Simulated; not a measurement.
# Layer-resolved density of states of 1T-SrBr₂ bilayer

The density of states of 1T-SrBr₂ bilayer, projected onto the atoms of each layer (PBEsol-D3(BJ), 12 × 12 k-points in the plane). Symbols along the top name the layers, the dashed line is the valence edge. The brightest or darkest 1 % of values share one colour.

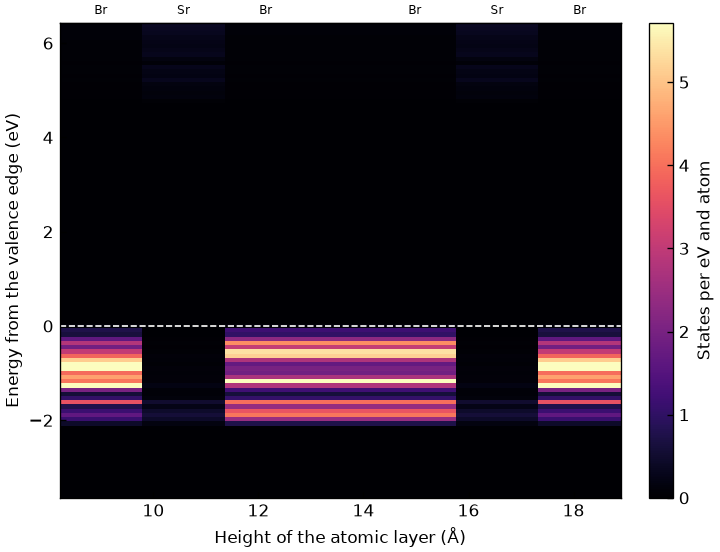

On this mesh of k-points the gap is 4.74 eV, and no layer has states in it. In the top 1 eV of the valence band the Br layers at 9.0 and 18.1 Å have the most states per atom (3.00 per eV), in the lowest 1 eV of the conduction band the Sr layers at 10.6 and 16.5 Å (0.17). Only some of the empty bands were computed, so the map stops below the last of them and may lack states near its top. The sheet is a model: the run doesn't tell whether it can be made.

Measured cost: 24 s on 4 threads of AMD EPYC 7R13 (Zen 3), shared host (SCF, bands and DOS, PBEsol-D3(BJ), SrBr2, 6 atoms, k-mesh 12×12×1, cutoff 420 eV).
